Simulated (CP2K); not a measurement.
# AM1 run of C2H3F2O (SMILES [O]CC(F)F)

Aim: the vertical doublet–quartet gap of C2H3F2O at AM1, from 2 runs. 

The results are computed with CP2K 2026.2.

4 further runs of the same task are left out: 2 that didn't finish, 2 set aside as unsound or not needed.

**1. Starting point**

C2H3F2O: 8 atoms, total charge 0, spin state doublet. SMILES: `[O]CC(F)F`. Geometry: relaxed at GFN2-xTB. This is one conformer, not always the lowest.

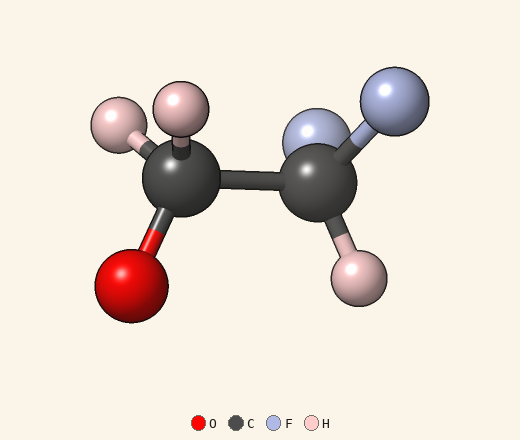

Viewed from a chosen angle; oxygen red, carbon dark grey, fluorine light blue, hydrogen pink.

**2. Energy and gradient at AM1**

calc.inp

```
&GLOBAL
  PROJECT_NAME calc
  RUN_TYPE ENERGY_FORCE
  PRINT_LEVEL MEDIUM
&END

&FORCE_EVAL
  METHOD QS
  &DFT
    MULTIPLICITY 2
    UNRESTRICTED_KOHN_SHAM T
    ! Quickstep
    &QS
      METHOD AM1
      EPS_DEFAULT 1.0E-10
      &SE
        &COULOMB
          CUTOFF [angstrom] 50
          RC_RANGE [angstrom] 0
        &END
        &EXCHANGE
          CUTOFF [angstrom] 50
          RC_RANGE [angstrom] 0
        &END
      &END
    &END
    &POISSON
      PERIODIC NONE
      POISSON_SOLVER ANALYTIC
    &END
    &SCF
      SCF_GUESS ATOMIC
      EPS_SCF 1.0E-07
      MAX_SCF 80
      &DIAGONALIZATION
        ALGORITHM STANDARD
      &END
      &MIXING
        METHOD DIRECT_P_MIXING
        ALPHA 0.4
      &END
    &END
    &PRINT
      &MOMENTS
        PERIODIC F
        REFERENCE COM
        MAX_MOMENT 1
      &END
      &MO ON
        ENERGIES T
        OCCUPATION_NUMBERS T
        NDIGITS 6
        &EACH
          QS_SCF 0
        &END
        ADD_LAST NUMERIC
      &END
      &HIRSHFELD OFF
      &END
    &END
  &END
  ! atoms, cell and kinds
  &SUBSYS
    &CELL
      ABC 12.7 12.1 12.9
      PERIODIC NONE
    &END
    &COORD
      O     -1.371940    -0.264830     1.173780
      C     -0.220130     0.149260     0.738910
      C      0.128590    -0.200450    -0.730290
      F      1.338600    -0.806800    -0.792450
      F      0.237050     0.930740    -1.467240
      H      0.615210    -0.209930     1.396330
      H     -0.105740     1.257140     0.877800
      H     -0.621640    -0.855130    -1.196840
    &END
    &TOPOLOGY
      &CENTER_COORDINATES
      &END
    &END
  &END
  ! extra output
  &PRINT
    &FORCES ON
    &END
  &END
&END
```

Run with:

```sh
OMP_NUM_THREADS=1 cp2k.psmp -i calc.inp > calc.out 2>&1
```

Output:

```text
CP2K| version string:                                       CP2K version 2026.2
 CP2K| Input file name                                                  calc.inp

 GLOBAL| Basis set file name                                           BASIS_SET
 GLOBAL| Potential file name                                           POTENTIAL
 GLOBAL| Coordinate file name                                      __STD_INPUT__
 GLOBAL| Method name                                                        CP2K
 GLOBAL| Project name                                                       calc
 GLOBAL| Run type                                                   ENERGY_FORCE
 GLOBAL| FFT library                                                       FFTW3
 GLOBAL| Diagonalization library                                       ScaLAPACK
 GLOBAL| Global print level                                               MEDIUM
 GLOBAL| Total number of message passing processes                             1
 GLOBAL| Number of threads for this process                                    1
 GLOBAL| CPU model name            Intel(R) Xeon(R) Platinum 8375C CPU @ 2.90GHz

 CELL| Volume [angstrom^3]:                                          1982.343000
 CELL| Vector a [angstrom]:      12.700     0.000     0.000   |a| =    12.700000
 CELL| Vector b [angstrom]:       0.000    12.100     0.000   |b| =    12.100000
 CELL| Vector c [angstrom]:       0.000     0.000    12.900   |c| =    12.900000
 CELL| Angle (b,c), alpha [degree]:                                    90.000000
 CELL| Angle (a,c), beta  [degree]:                                    90.000000
 CELL| Angle (a,b), gamma [degree]:                                    90.000000
 CELL| Numerically orthorhombic:                                             YES
 CELL| Periodicity                                                          NONE

 GENERATE|  Preliminary Number of Bonds generated:                             0
 GENERATE|  Achieved consistency in connectivity generation.

                                   2008 - 2015

 SEMIEMPIRICAL|                             Coulomb Integral cutoff/taper values
 SEMIEMPIRICAL| Cutoff [a.u.]                                             94.486
 SEMIEMPIRICAL| Taper  [a.u.]                                             94.486
 SEMIEMPIRICAL| Range  [a.u.]                                              0.000

 SEMIEMPIRICAL|                            Exchange Integral cutoff/taper values
 SEMIEMPIRICAL| Cutoff [a.u.]                                             94.486
 SEMIEMPIRICAL| Taper  [a.u.]                                             94.486
 SEMIEMPIRICAL| Range  [a.u.]                                              0.000

 ATOMIC KIND INFORMATION

  1. Atomic kind: O                                     Number of atoms:       1

     Orbital Basis Set                                             Oxygen_STO-6G

       Number of orbital shell sets:                                           2
       Number of orbital shells:                                               2
       Number of primitive Cartesian functions:                               12
       Number of Cartesian basis functions:                                    4
       Number of spherical basis functions:                                    4
       Norm type:                                                              2

     AE Potential information for                                         Oxygen
       Gaussian exponent of the core charge distribution:               3.753049
       Electronic configuration (s p d ...):                       2   4   0   0

  2. Atomic kind: C                                     Number of atoms:       2

     Orbital Basis Set                                             Carbon_STO-6G

       Number of orbital shell sets:                                           2
       Number of orbital shells:                                               2
       Number of primitive Cartesian functions:                               12
       Number of Cartesian basis functions:                                    4
       Number of spherical basis functions:                                    4
       Norm type:                                                              2

     AE Potential information for                                         Carbon
       Gaussian exponent of the core charge distribution:               3.373250
       Electronic configuration (s p d ...):                       2   2   0   0

  3. Atomic kind: F                                     Number of atoms:       2

     Orbital Basis Set                                           Fluorine_STO-6G

       Number of orbital shell sets:                                           2
       Number of orbital shells:                                               2
       Number of primitive Cartesian functions:                               12
       Number of Cartesian basis functions:                                    4
       Number of spherical basis functions:                                    4
       Norm type:                                                              2

     AE Potential information for                                       Fluorine
       Gaussian exponent of the core charge distribution:               3.858025
       Electronic configuration (s p d ...):                       2   5   0   0

  4. Atomic kind: H                                     Number of atoms:       3

     Orbital Basis Set                                           Hydrogen_STO-6G

[... 84 lines left out ...]
  Step     Update method      Time    Convergence         Total energy    Change
[... 46 lines left out ...]
  *** SCF run converged in    44 steps ***

  Core-core repulsion energy [eV]:                           2475.06265508622619
  Core Hamiltonian energy [eV]:                             -2620.07659154198791
  Two-electron integral energy [eV]:                        -2884.33421904076749
  Electronic energy [eV]:                                   -4062.24370106237120

  Total energy [eV]:                                        -1587.18104597614524

  Atomic reference energy [eV]:                              1582.32162472102186
  Heat of formation [kcal/mol]:                              -112.06092516768462

 MO| ALPHA EIGENVALUES AND OCCUPATION NUMBERS
 MO|
 MO|  Index      Eigenvalue [a.u.]        Eigenvalue [eV]             Occupation
 MO|      1              -1.885128             -51.296929               1.000000
 MO|      2              -1.787595             -48.642929               1.000000
 MO|      3              -1.464869             -39.861115               1.000000
[... 12 lines of this table left out ...]
 MO|     16              -0.418731             -11.394242               1.000000
 MO| Sum:                                                              16.000000
 MO| E(Fermi):           -0.418731 a.u.        -11.394242 eV

 MO| BETA EIGENVALUES AND OCCUPATION NUMBERS
 MO|
 MO|  Index      Eigenvalue [a.u.]        Eigenvalue [eV]             Occupation
 MO|      1              -1.885072             -51.295421               1.000000
 MO|      2              -1.787578             -48.642459               1.000000
 MO|      3              -1.397662             -38.032308               1.000000
[... 11 lines of this table left out ...]
 MO|     15              -0.407006             -11.075195               1.000000
 MO| Sum:                                                              15.000000
 MO| E(Fermi):           -0.407006 a.u.        -11.075195 eV

 POPULATION ANALYSIS

 # Atom  Element  Kind  Atomic population (alpha,beta)   Net charge  Spin moment
      1     O        1           3.501784     2.656631    -0.158415     0.845153
      2     C        2           2.007126     2.094278    -0.101405    -0.087152
      3     C        2           1.908481     1.911937     0.179582    -0.003456
[... 4 lines of this table left out ...]
      8     H        4           0.442781     0.443550     0.113669    -0.000769
 # Total charge and spin        16.000000    15.000000     0.000000

 SE_DIPOLE| Dipole type                                             non-periodic
 SE_DIPOLE| Moment [a.u.]          -0.10954240      -0.10301023      -0.34893191
 SE_DIPOLE| Moment [Debye]         -0.27842899      -0.26182585      -0.88689637
 SE_DIPOLE| Derivative [a.u.]       0.00000000       0.00000000       0.00000000

 ENERGY| Total FORCE_EVAL ( QS ) energy [hartree]            -58.327832731437233

 FORCES| Atomic forces [hartree/bohr]
 FORCES|   Atom     x               y               z               |f|
 FORCES|      1 -4.72364298E-02 -1.86522458E-02  1.30403179E-02   5.24331618E-02
 FORCES|      2  3.86523076E-02  1.73116890E-02 -3.21382827E-03   4.24738054E-02
 FORCES|      3 -1.90456313E-02 -6.14761769E-03  1.33163781E-02   2.40386189E-02
[... 5 lines of this table left out ...]
 FORCES| Sum     6.03683770E-16  1.06858966E-15 -1.11022302E-15
 FORCES| Total atomic force                                       1.65496620E-15

 MEMORY| Estimated peak process memory [MiB]                                 187

 -------------------------------------------------------------------------------
 ----                             MULTIGRID INFO                            ----
 -------------------------------------------------------------------------------
 total grid count     :          1806              cutoff [a.u.]            1.00

 -------------------------------------------------------------------------------
 -                                                                             -
 -                                T I M I N G                                  -
 -                                                                             -
 -------------------------------------------------------------------------------
 SUBROUTINE                       CALLS  ASD         SELF TIME        TOTAL TIME
                                MAXIMUM       AVERAGE  MAXIMUM  AVERAGE  MAXIMUM
 CP2K                                 1  1.0    0.004    0.004    0.114    0.114
 qs_forces                            1  2.0    0.000    0.000    0.106    0.106
 qs_energies                          1  3.0    0.000    0.000    0.103    0.103
 scf_env_do_scf                       1  4.0    0.000    0.000    0.102    0.102
 scf_env_do_scf_inner_loop           44  5.0    0.002    0.002    0.102    0.102
 qs_scf_new_mos                      44  6.0    0.000    0.000    0.075    0.075
 calculate_dm_sparse                 88  7.0    0.000    0.000    0.038    0.038
 cp_dbcsr_plus_fm_fm_t               88  8.0    0.001    0.001    0.038    0.038
 dbcsr_multiply_generic              88  9.0    0.002    0.002    0.030    0.030
 rebuild_ks_matrix                   45  6.9    0.000    0.000    0.022    0.022
 build_se_fock_matrix                45  7.9    0.000    0.000    0.022    0.022
 qs_ks_update_qs_env                 44  6.0    0.000    0.000    0.022    0.022
 build_fock_matrix_coulomb           45  8.9    0.004    0.004    0.017    0.017
 eigensolver_simple                  88  7.0    0.002    0.002    0.014    0.014
 make_m2s                           176 10.0    0.001    0.001    0.014    0.014
 -------------------------------------------------------------------------------

 -------------------------------------------------------------------------------
```

It took 1 s on 1 thread of Intel Xeon Platinum 8375C at 2.90GHz (Ice Lake), shared host; peak memory 0.18 GiB.

(Part 1 of 2 ends here.)
